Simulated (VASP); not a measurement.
# MgI2: band edges, masses and strain, part 7 of 8

Wanted: where the band edges of MgI2 lie, how heavy the carriers are and how strain moves the gap. The cell is generated by rule, not measured, and may not be a known phase.

VASP 6.6.1, plane waves and PAW; the level of theory is named at each step.

So far, least gap on mesh and path (eV): step 3 (bands on a dense mesh, PBE) 0.342; step 5 (bands with spin-orbit coupling, PBE, spin-orbit coupling) 0.356; step 8 (bands on the mesh of the strain series, PBE) 0.342; step 10 (bands of the strained cell, strain hydrostatic -0.5 %, PBE) 0.269.

### Step 14. Bands of the strained cell, strain along x -0.5 %

Level of this step: PBE; plane waves and PAW (Mg, I); invented cell (VASP).

Input file INCAR:

```
SYSTEM = MgI2
PREC = Accurate
ENCUT = 400
EDIFF = 1E-06
NELM = 100
ISMEAR = 0
SIGMA = 0.02
LREAL = .FALSE.
ALGO = Normal
GGA = PE
NBANDS = 21
LORBIT = 11
LWAVE = .FALSE.
LCHARG = .FALSE.
KPAR = 4
ISIF = 2
```

Input file POSCAR:

```
MgI2
1.0
    0.0000000000      3.5065900000      3.5065900000
    3.4890570500      0.0000000000      3.5065900000
    3.4890570500      3.5065900000      0.0000000000
Mg I
1 2
Direct
    0.0000000000      0.0000000000      0.0000000000
    0.2500000000      0.2500000000      0.2500000000
    0.7500000000      0.7500000000      0.7500000000
```

Input file KPOINTS:

```
Automatic mesh
0
Gamma
8 8 8
0 0 0
```

Input file KPOINTS_OPT:

```
Line mode
16
Line-mode
Reciprocal
  0.00000000   0.00000000   0.00000000 GAMMA
  0.50000000   0.00000000   0.50000000 X

  0.50000000   0.00000000   0.50000000 X
  0.75251888   0.25251888   0.50000000 Y

  0.75251888   0.25251888   0.50000000 Y
  0.75251888   0.37625944   0.37625944 S

  0.75251888   0.37625944   0.37625944 S
  0.00000000   0.00000000   0.00000000 GAMMA

  0.00000000   0.00000000   0.00000000 GAMMA
  0.00000000  -0.50000000  -0.50000000 Z

  0.00000000  -0.50000000  -0.50000000 Z
  0.24748112  -0.37625944  -0.37625944 S1

  0.24748112  -0.37625944  -0.37625944 S1
  0.50000000   0.00000000   0.00000000 N

  0.50000000   0.00000000   0.00000000 N
  0.50000000  -0.25000000   0.25000000 P

  0.50000000  -0.25000000   0.25000000 P
  0.24748112  -0.50000000  -0.25251888 Y1

  0.24748112  -0.50000000  -0.25251888 Y1
  0.00000000  -0.50000000  -0.50000000 Z

  0.50000000   0.00000000   0.50000000 X
  0.50000000  -0.25000000   0.25000000 P
```

PAW data sets: Mg and I (PBE family, release 64).

The run is started by

```
$ mpirun -np 4 vasp_std
```

Output:

```text
[... set-up lines as in an earlier step ...]
 entering main loop
       N       E                     dE             d eps       ncg     rms          rms(c)
DAV:   1     0.619410757872E+02    0.61941E+02   -0.48295E+03  2510   0.493E+02
DAV:   2    -0.175680003808E+01   -0.63698E+02   -0.57297E+02  3150   0.100E+02
DAV:   3    -0.607816541965E+01   -0.43214E+01   -0.42888E+01  3143   0.276E+01
DAV:   4    -0.615216594789E+01   -0.74001E-01   -0.73989E-01  3344   0.412E+00
[...]
DAV:  10    -0.585877779311E+01   -0.31679E-04   -0.71893E-05  2798   0.402E-02    0.182E-02
DAV:  11    -0.585880231769E+01   -0.24525E-04   -0.31685E-05  2778   0.240E-02    0.266E-02
DAV:  12    -0.585880156567E+01    0.75202E-06   -0.33577E-06  2971   0.767E-03
   1 F= -.58588016E+01 E0= -.58588016E+01  d E =-.363749E-13
 Start KPOINTS_OPT (optional k-point list driver)
k-point batch [1-59\176]
       N       E                     dE             ncg
DAV:   1     0.402591608789E+04   -0.16184E+05     2486
DAV:   2     0.378935825870E+03   -0.36470E+04     3116
DAV:   3     0.124472255534E+03   -0.25446E+03     3156
DAV:   4     0.120290762121E+03   -0.41815E+01     3271
DAV:   5     0.120239085305E+03   -0.51677E-01     3129
DAV:   6     0.120236939190E+03   -0.21461E-02     3468
DAV:   7     0.120236906236E+03   -0.32955E-04     2820
DAV:   8     0.120236904634E+03   -0.16012E-05     2278
DAV:   9     0.120236904568E+03   -0.66879E-07     1926
[...]
k-point batch [119-176\176]
       N       E                     dE             ncg
DAV:   1     0.427999731991E+04   -0.20858E+05     2460
DAV:   2     0.767393902439E+03   -0.35126E+04     3068
DAV:   3     0.530515751882E+03   -0.23688E+03     3144
DAV:   4     0.526643536466E+03   -0.38722E+01     3257
DAV:   5     0.526616182135E+03   -0.27354E-01     3008
DAV:   6     0.526615124234E+03   -0.10579E-02     3411
DAV:   7     0.526615093319E+03   -0.30915E-04     2679
DAV:   8     0.526615091800E+03   -0.15189E-05     2124
DAV:   9     0.526615091719E+03   -0.81397E-07     1898
```

Wall time 80 s (4 MPI ranks of AMD EPYC 7R43, shared host); peak memory 0.92 GiB.

From OUTCAR (step 14):

```text
  Total        5.7615059      5.3451164      5.3451164      0.0000000      0.0000000      0.0000000
  in kB      107.5817360     99.8067014     99.8067014      0.0000000      0.0000000      0.0000000
  external PRESSURE =     102.3983796 kB  Pullay stress =       0.0000000 kB

 POSITION                                       TOTAL-FORCE (eV/Angst)
 -----------------------------------------------------------------------------------
      0.00000      0.00000      0.00000        -0.000000      0.000000      0.000000
      1.74453      1.75330      1.75330         0.000000     -0.000000     -0.000000
      5.23359      5.25989      5.25989        -0.000000      0.000000      0.000000
 -----------------------------------------------------------------------------------
    total drift:                               -0.000000     -0.000000      0.000000

  FREE ENERGIE OF THE ION-ELECTRON SYSTEM (eV)
  ---------------------------------------------------
  free  energy   TOTEN  =        -5.8588015657 eV

  energy  without entropy=       -5.8588015657  energy(sigma->0) =       -5.85880157

[... 1 part as in an earlier step ...]

[... 2 further parts left out ...]
[key lines of the parts left out:]
E-fermi :   6.0196
```

The electronic bands at the labelled points (eV, zero at the valence-band top; v1 is the highest filled band, c1 the lowest empty one):

| point | v4 | v3 | v2 | v1 | c1 | c2 | c3 | c4 |
| --- | --- | --- | --- | --- | --- | --- | --- | --- |
| Γ | -4.19 | -1.71 | -1.71 | -1.63 | 1.00 | 2.27 | 2.27 | 2.28 |
| X | -5.22 | -0.84 | -0.76 | -0.05 | 0.29 | 4.31 | 6.20 | 6.53 |
| Y | -3.50 | -3.41 | -0.55 | -0.33 | 1.68 | 3.20 | 5.57 | 5.64 |
| S | -4.91 | -1.76 | -1.58 | -0.24 | 1.26 | 4.54 | 5.12 | 5.68 |
| Γ | -4.19 | -1.71 | -1.71 | -1.63 | 1.00 | 2.27 | 2.27 | 2.28 |
| Z | -5.24 | -0.82 | -0.82 | 0.00 | 0.26 | 4.29 | 6.20 | 6.57 |
| S1 | -4.91 | -1.76 | -1.58 | -0.24 | 1.26 | 4.54 | 5.12 | 5.68 |
| N | -3.61 | -3.50 | -3.34 | -3.33 | 3.08 | 4.88 | 4.91 | 5.63 |
| P | -3.44 | -3.44 | -0.58 | -0.37 | 1.73 | 3.23 | 5.56 | 5.56 |
| Y1 | -3.50 | -3.41 | -0.55 | -0.33 | 1.68 | 3.20 | 5.57 | 5.64 |
| Z | -5.24 | -0.82 | -0.82 | 0.00 | 0.26 | 4.29 | 6.20 | 6.57 |
| jump to X | -5.22 | -0.84 | -0.76 | -0.05 | 0.29 | 4.31 | 6.20 | 6.53 |
| P | -3.44 | -3.44 | -0.58 | -0.37 | 1.73 | 3.23 | 5.56 | 5.56 |

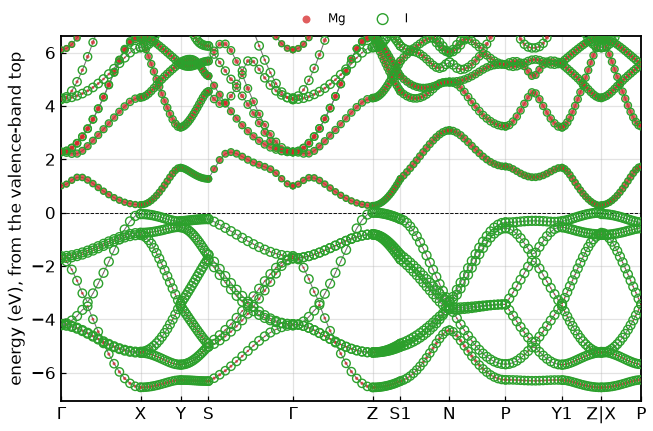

Electronic bands along the path; dots are coloured as in the legend, and their area grows with the weight.

Between step 8 and this run (strain along x -0.5 %) the value for the least gap on mesh and path moves from 0.342 eV to 0.263 eV.

### Step 15. Strained cell, atoms relaxed, strain along x 0.5 %

Edit INCAR of step 14 so:

```diff
@@ -10,3 +10,3 @@
 GGA = PE
-NBANDS = 21
+NBANDS = 14
 LORBIT = 11
@@ -15,2 +15,5 @@
 KPAR = 4
+IBRION = 2
+NSW = 30
 ISIF = 2
+EDIFFG = -0.003
```

Input file POSCAR:

```
MgI2
1.0
    0.0000000000      3.5065900000      3.5065900000
    3.5241229500      0.0000000000      3.5065900000
    3.5241229500      3.5065900000      0.0000000000
Mg I
1 2
Direct
    0.0000000000      0.0000000000      0.0000000000
    0.2500000000      0.2500000000      0.2500000000
    0.7500000000      0.7500000000      0.7500000000
```

KPOINTS is that of step 14.

The run is started by

```
$ mpirun -np 4 vasp_std
```

Output:

```text
[... set-up lines as in an earlier step ...]
 entering main loop
       N       E                     dE             d eps       ncg     rms          rms(c)
DAV:   1     0.678202163035E+02    0.67820E+02   -0.51602E+03  1652   0.741E+02
DAV:   2    -0.108267575994E+01   -0.68903E+02   -0.62321E+02  2160   0.129E+02
DAV:   3    -0.611690906111E+01   -0.50342E+01   -0.50034E+01  2162   0.402E+01
DAV:   4    -0.621078923045E+01   -0.93880E-01   -0.93869E-01  2268   0.662E+00
[...]
DAV:  10    -0.591207581766E+01   -0.40044E-04   -0.54996E-05  1952   0.479E-02    0.159E-02
DAV:  11    -0.591210387252E+01   -0.28055E-04   -0.34143E-05  1874   0.348E-02    0.188E-02
DAV:  12    -0.591210410298E+01   -0.23046E-06   -0.24866E-06  2100   0.906E-03
   1 F= -.59121041E+01 E0= -.59121041E+01  d E =-.591210E+01
[...]
reached required accuracy - stopping structural energy minimisation
```

The job ended after 21 s (4 MPI ranks; peak memory 0.69 GiB; 80 s of CPU time).

Parts of OUTCAR (step 15):

```text
  Total        4.8948521      5.2979448      5.2979448      0.0000000      0.0000000     -0.0000000
  in kB       90.4896960     97.9415530     97.9415530      0.0000000      0.0000000     -0.0000000
  external PRESSURE =      95.4576007 kB  Pullay stress =       0.0000000 kB

 POSITION                                       TOTAL-FORCE (eV/Angst)
 -----------------------------------------------------------------------------------
      0.00000      0.00000      0.00000        -0.000000      0.000000     -0.000000
      1.76206      1.75330      1.75330         0.000000      0.000000      0.000000
      5.28618      5.25989      5.25989        -0.000000     -0.000000     -0.000000
 -----------------------------------------------------------------------------------
    total drift:                               -0.000000     -0.000000      0.000000

  FREE ENERGIE OF THE ION-ELECTRON SYSTEM (eV)
  ---------------------------------------------------
  free  energy   TOTEN  =        -5.9121041030 eV

  energy  without entropy=       -5.9121041030  energy(sigma->0) =       -5.91210410

[... 2 parts as in an earlier step ...]

[... 2 further parts left out ...]
[key lines of the parts left out:]
E-fermi :   5.7742
```

The forces vanish from the start, and no atom moves.

### Step 16. Bands of the strained cell, strain along x 0.5 %

Edit INCAR of step 15 so:

```diff
@@ -10,3 +10,3 @@
 GGA = PE
-NBANDS = 14
+NBANDS = 21
 LORBIT = 11
@@ -15,5 +15,2 @@
 KPAR = 4
-IBRION = 2
-NSW = 30
 ISIF = 2
-EDIFFG = -0.003
```

POSCAR is that of step 15.

KPOINTS is that of step 15.

Input file KPOINTS_OPT:

```
Line mode
16
Line-mode
Reciprocal
  0.00000000   0.00000000   0.00000000 GAMMA
 -0.50000000  -0.50000000   0.00000000 X

 -0.50000000  -0.50000000   0.00000000 X
 -0.74751863  -0.50000000  -0.24751863 Y

 -0.74751863  -0.50000000  -0.24751863 Y
 -0.74751863  -0.37375931  -0.37375931 S

 -0.74751863  -0.37375931  -0.37375931 S
  0.00000000   0.00000000   0.00000000 GAMMA

  0.00000000   0.00000000   0.00000000 GAMMA
  0.00000000   0.50000000   0.50000000 Z

  0.00000000   0.50000000   0.50000000 Z
 -0.25248137   0.37375931   0.37375931 S1

 -0.25248137   0.37375931   0.37375931 S1
 -0.50000000   0.00000000   0.00000000 N

 -0.50000000   0.00000000   0.00000000 N
 -0.50000000  -0.25000000   0.25000000 P

 -0.50000000  -0.25000000   0.25000000 P
 -0.25248137   0.24751863   0.50000000 Y1

 -0.25248137   0.24751863   0.50000000 Y1
  0.00000000   0.50000000   0.50000000 Z

 -0.50000000  -0.50000000   0.00000000 X
 -0.50000000  -0.25000000   0.25000000 P
```

The run is started by

```
$ mpirun -np 4 vasp_std
```

Output:

```text
[... set-up lines as in an earlier step ...]
 entering main loop
       N       E                     dE             d eps       ncg     rms          rms(c)
DAV:   1     0.635646491670E+02    0.63565E+02   -0.48270E+03  2486   0.492E+02
DAV:   2    -0.157492906305E+01   -0.65140E+02   -0.58343E+02  3127   0.101E+02
DAV:   3    -0.613266398520E+01   -0.45577E+01   -0.45229E+01  3138   0.281E+01
DAV:   4    -0.621066906554E+01   -0.78005E-01   -0.77994E-01  3276   0.422E+00
[...]
DAV:  10    -0.591207896375E+01   -0.22517E-04   -0.68236E-05  2778   0.392E-02    0.209E-02
DAV:  11    -0.591210467839E+01   -0.25715E-04   -0.32545E-05  2768   0.244E-02    0.274E-02
DAV:  12    -0.591210401586E+01    0.66252E-06   -0.25678E-06  2994   0.673E-03
   1 F= -.59121040E+01 E0= -.59121040E+01  d E =-.420767E-18
 Start KPOINTS_OPT (optional k-point list driver)
k-point batch [1-59\176]
       N       E                     dE             ncg
DAV:   1     0.392839736549E+04   -0.15725E+05     2478
DAV:   2     0.290835908147E+03   -0.36376E+04     3120
DAV:   3     0.415950796264E+02   -0.24924E+03     3080
DAV:   4     0.374190635571E+02   -0.41760E+01     3286
DAV:   5     0.373822997665E+02   -0.36764E-01     3147
DAV:   6     0.373808406950E+02   -0.14591E-02     3480
DAV:   7     0.373808094312E+02   -0.31264E-04     2827
DAV:   8     0.373808079327E+02   -0.14984E-05     2197
DAV:   9     0.373808078575E+02   -0.75226E-07     1901
[...]
k-point batch [119-176\176]
       N       E                     dE             ncg
DAV:   1     0.409872038088E+04   -0.20481E+05     2444
DAV:   2     0.596614076594E+03   -0.35021E+04     3059
DAV:   3     0.351913987938E+03   -0.24470E+03     3110
DAV:   4     0.347816059707E+03   -0.40979E+01     3239
DAV:   5     0.347779507380E+03   -0.36552E-01     3010
DAV:   6     0.347778027944E+03   -0.14794E-02     3376
DAV:   7     0.347777988097E+03   -0.39847E-04     2708
DAV:   8     0.347777986147E+03   -0.19503E-05     2149
DAV:   9     0.347777986067E+03   -0.80234E-07     1929
```

The job ended after 77 s (4 MPI ranks; peak memory 0.9 GiB; 5.1 min of CPU time).

OUTCAR, selected parts (step 16):

```text
  Total        4.8968299      5.2998968      5.2998968      0.0000000      0.0000000      0.0000000
  in kB       90.5262587     97.9776390     97.9776390      0.0000000      0.0000000      0.0000000
  external PRESSURE =      95.4938456 kB  Pullay stress =       0.0000000 kB

 POSITION                                       TOTAL-FORCE (eV/Angst)
 -----------------------------------------------------------------------------------
      0.00000      0.00000      0.00000         0.000000     -0.000000      0.000000
      1.76206      1.75330      1.75330        -0.000000     -0.000000     -0.000000
      5.28618      5.25989      5.25989         0.000000      0.000000      0.000000
 -----------------------------------------------------------------------------------
    total drift:                               -0.000000     -0.000000      0.000000

  FREE ENERGIE OF THE ION-ELECTRON SYSTEM (eV)
  ---------------------------------------------------
  free  energy   TOTEN  =        -5.9121040159 eV

  energy  without entropy=       -5.9121040159  energy(sigma->0) =       -5.91210402

[... 2 parts as in an earlier step ...]

[... 1 further part left out ...]
[key lines of the parts left out:]
E-fermi :   5.8057
```

The run ends at a pressure of 9.55 GPa.

### Step 17. Deformation of the gap

This step: gap under strain, PBE; plane waves and PAW; invented cell (VASP 6.6.1).

The slopes are differences of the gaps above.

This step runs nothing: it gathers the runs above.

Linear strain along the axis, or along all three; slopes differ where strain splits an edge or moves it to another point. Gap under strain:

| strain | gap at -0.5 % (eV) | gap unstrained (eV) | gap at +0.5 % (eV) | slope under compression (eV per unit strain) | slope under tension (eV per unit strain) |
| --- | --- | --- | --- | --- | --- |
| hydrostatic | 0.269 | 0.342 | 0.4117 | 14.6 | 13.94 |
| along x | 0.2631 | 0.342 | 0.3384 | 15.78 | -0.72 |

### Step 18. Orbitals for bands with HSE06

This step: PBE; plane waves and PAW (Mg, I); invented cell (VASP 6.6.1).

The hybrid starts from PBE orbitals, which saves many expensive cycles.

Input file INCAR:

```
SYSTEM = MgI2
PREC = Accurate
ENCUT = 400
EDIFF = 1E-05
NELM = 100
ISMEAR = 0
SIGMA = 0.02
LREAL = .FALSE.
ALGO = Normal
GGA = PE
NBANDS = 14
LORBIT = 11
LWAVE = .TRUE.
LCHARG = .FALSE.
KPAR = 4
```

Input file POSCAR:

```
MgI2
1.0
    0.0000000000      3.5065900000      3.5065900000
    3.5065900000      0.0000000000      3.5065900000
    3.5065900000      3.5065900000      0.0000000000
Mg I
1 2
Direct
    0.0000000000      0.0000000000      0.0000000000
    0.2500000000      0.2500000000      0.2500000000
    0.7500000000      0.7500000000      0.7500000000
```

Input file KPOINTS:

```
Automatic mesh
0
Gamma
4 4 4
0 0 0
```

The run is started by

```
$ mpirun -np 4 vasp_std
```

Output:

```text
[... set-up lines as in an earlier step ...]
 entering main loop
       N       E                     dE             d eps       ncg     rms          rms(c)
DAV:   1     0.678996054938E+02    0.67900E+02   -0.50822E+03   224   0.732E+02
DAV:   2    -0.102557955896E+01   -0.68925E+02   -0.61590E+02   292   0.129E+02
DAV:   3    -0.608581397170E+01   -0.50602E+01   -0.50326E+01   304   0.405E+01
DAV:   4    -0.617942565729E+01   -0.93612E-01   -0.93607E-01   308   0.656E+00
DAV:   5    -0.617971153931E+01   -0.28588E-03   -0.28588E-03   290   0.376E-01    0.697E+00
DAV:   6    -0.593682291589E+01    0.24289E+00   -0.20420E-01   248   0.230E+00    0.438E+00
DAV:   7    -0.588237831970E+01    0.54445E-01   -0.20333E-01   284   0.230E+00    0.113E+00
DAV:   8    -0.588107387912E+01    0.13044E-02   -0.17121E-02   266   0.729E-01    0.142E-01
DAV:   9    -0.588102062645E+01    0.53253E-04   -0.83940E-04   284   0.188E-01    0.505E-02
DAV:  10    -0.588106858494E+01   -0.47958E-04   -0.59951E-05   280   0.497E-02    0.146E-02
DAV:  11    -0.588109446905E+01   -0.25884E-04   -0.32356E-05   246   0.331E-02    0.188E-02
DAV:  12    -0.588109467564E+01   -0.20659E-06   -0.28317E-06   202   0.964E-03
   1 F= -.58810947E+01 E0= -.58810947E+01  d E =-.269857E-14
 writing wavefunctions
```

Wall time 6 s (4 MPI ranks); peak memory 0.56 GiB; 21 s of CPU time.

Parts of OUTCAR (step 18):

```text
   k-points           NKPTS =      8   k-points in BZ     NKDIM =      8   number of bands    NBANDS=     14

   NELECT =      16.0000    total number of electrons

 E-fermi :   5.8458

 k-point     1 :       0.0000    0.0000    0.0000
  band No.  band energies     occupation
    ...
      4       1.6142      2.00000
      5       1.6142      2.00000
      6       4.1077      2.00000
      7       4.1077      2.00000
      8       4.1077      2.00000
      9       6.7660      0.00000
     10       8.0741      0.00000
     11       8.0741      0.00000
     12       8.0741      0.00000
     13      10.0678      0.00000
    ...

  Total        5.3282031      5.3282031      5.3282031      0.0000000      0.0000000     -0.0000000
  in kB       98.9934338     98.9934338     98.9934338      0.0000000      0.0000000     -0.0000000
  external PRESSURE =      98.9934338 kB  Pullay stress =       0.0000000 kB

  FREE ENERGIE OF THE ION-ELECTRON SYSTEM (eV)
  ---------------------------------------------------
  free  energy   TOTEN  =        -5.8810946756 eV

  energy  without entropy=       -5.8810946756  energy(sigma->0) =       -5.88109468

[... 7 parts as in an earlier step ...]

[... 10 further parts left out ...]
```

A gap read on the k-mesh alone can miss the band edges.

Numbers from this step:

| Property | Result |
| --- | --- |
| bands | 14 |
| irreducible k-points | 8 |
| symmetry operations | 48 |
| free energy (TOTEN) | -5.881 eV |
| Fermi energy | 5.846 eV |
| pressure | 9.899 GPa |
| valence top at k | 0.5, 0.5, 0 |
| least direct gap at k | 0.5, 0.5, 0 |
| gap on the k-mesh | 0.3398 eV |
| least direct gap on the k-mesh | 0.3398 eV |

At this level the gap is 0.34 eV on the k-mesh of the self-consistent run, which can miss the band edges.

(Continued in part 8 of 8.)

[Lines on the potential files, build, host, timing and source positions are cut from VASP's logs without a mark.]

[Logs are printed without paths, hosts, clocks, repeated set-up lines and the standing remarks that a program may print on its own settings, such as how far it seeks lower states.]

[Hosts, paths, dates, database ids (printed as entryN), source tags and the programs' standing remarks are cut or masked in the printed files.]

[In band tables of VASP the shares of atoms and orbitals are scaled to a sum of 1 inside the atoms' spheres.]
